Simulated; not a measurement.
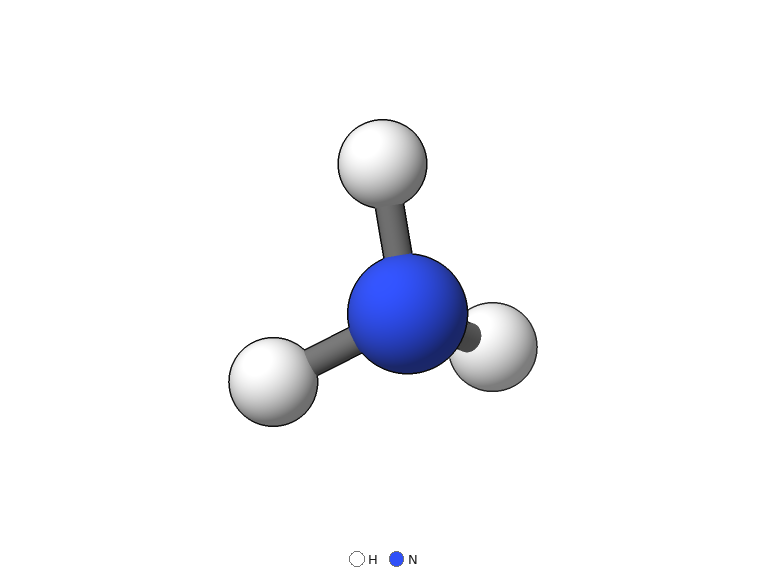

Computed geometry: PBE0-D4/def2-TZVP optimisation. Level of theory: RKS PBE0-D4/def2-TZVPP.

> Give the HOMO–LUMO gap at this level.

8.62 eV.

> Estimate the HOMO energy (Kohn–Sham orbital).

−7.58 eV.

Timing: the PBE0-D4/def2-TZVPP run behind this (4 atoms in its input) took 0.2 s (wall time) on 4 threads (processor not recorded). The program was a development build.
